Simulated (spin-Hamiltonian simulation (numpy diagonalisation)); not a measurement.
# Simulated EPR of O₂⁻

The curve is the simulated first-derivative EPR signal of the superoxide ion O₂⁻ in a powder at 9.8 GHz. The parameters are chosen ones, not those of a real sample.

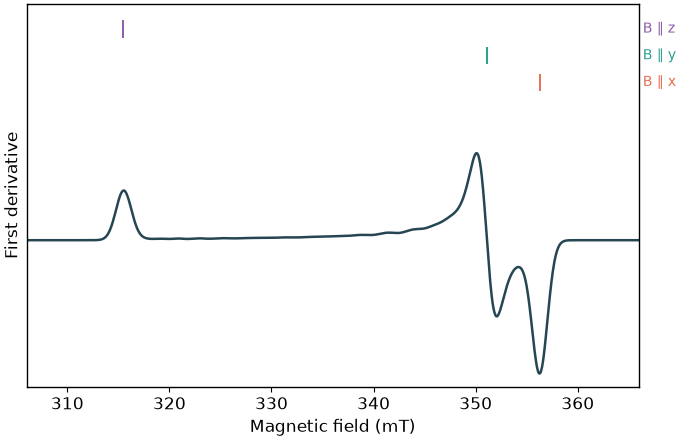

Parameters: spin S = 1/2; g = 1.9649, 1.9943 and 2.2198 along x, y and z; A(¹⁷O) = −210, 30.0 and 30.0 MHz along x, y and z for the 0.04 % of O atoms that are ¹⁷O; line width 1.5 mT from peak to peak.

The marks above the curve show where single crystallites absorb with the field along the named axis, hyperfine splitting left out. The main signal is spread out because g depends on direction. It starts near 315.4 mT, where crystallites with the axis of largest g (2.2198) along the field absorb, and ends near 356.3 mT (g = 1.9649). Only 0.04 % of O atoms are ¹⁷O, so its hyperfine splitting of 0.97 to 7.6 mT leaves no more than faint satellites.
